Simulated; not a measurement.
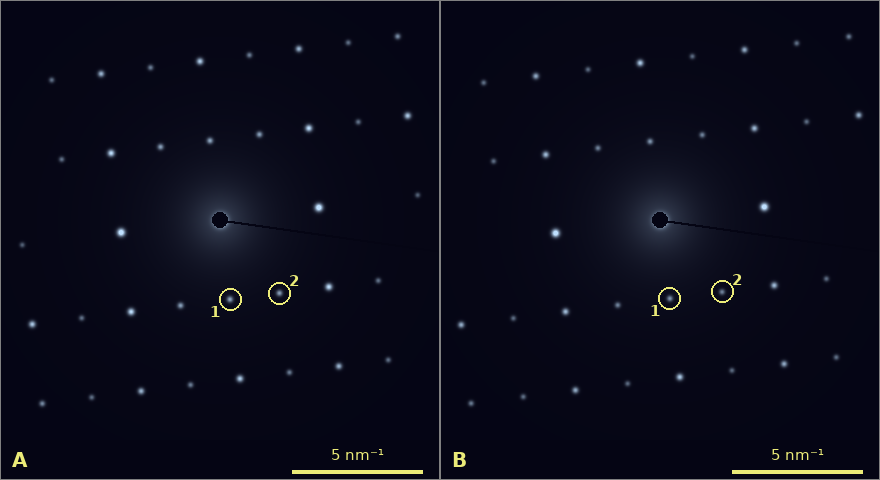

Kinematic electron diffraction patterns (300 kV, B = 0.5 Å², same scale) along [011] of the run's own cell, for the start and the end of one relaxation of Si2I with DFT PBE, scalar-relativistic, plane waves, PAW. k mesh 8×6×10. The start is a generated model structure, and the relaxation ends in the nearest stationary point of its symmetry, not necessarily the ground state. Spot 1 is 0 -1 1 and spot 2 is 1 -1 1 in both.

Start structure:

```
Si I
1.0
     5.20593    0.00000    0.00000
     0.00000    8.60199    0.00000
     0.00000    0.00000    3.50190
Si I
4 2
Direct
  0.38503 0.87846 0.50000
  0.88503 0.62154 0.00000
  0.61497 0.12154 0.50000
  0.11497 0.37846 0.00000
  0.50000 0.50000 0.50000
  0.00000 0.00000 0.00000
```

### Which pattern belongs to the start structure, and which to the relaxed one?

A is the start: its cell gives d(1) = 3.243 Å, d(2) = 2.753 Å and an angle of 31.9°. B is the relaxed structure, with d(1) = 3.277 Å (+1.0 %), d(2) = 2.729 Å (-0.9 %) and 33.6°.

### Name reflections whose intensity changes strongly on relaxation.

1 -1 1 goes from 13 to 6.5 % of the strongest spot; 2 1 -1 goes from 45 to 24 % of the strongest spot.

### Summarise the relaxation behind the change.

The volume changed by +8.2 % to 28.27 Å³ an atom; with the mean shift removed, the atoms moved by up to 0.14 Å relative to the cell; the space group stayed Pnnm (No. 58); the free energy fell by 10 meV an atom. Relaxed cell: a = 4.932 Å, b = 9.902 Å, c = 3.473 Å, α = 90.00°, β = 90.00°, γ = 90.00°.

Run time: the PBE cell relaxation behind this (6 atoms in its input) took 9 min on one thread of Intel Xeon Platinum 8488C (Sapphire Rapids), with a peak memory of 0.77 GiB. Command: `dft run input.yaml --threads 1 --pin off --max-ram 2560MiB --backend cpu --events-out ev --progress --plain --runs-dir out`. The host was shared, and the program was a development build.
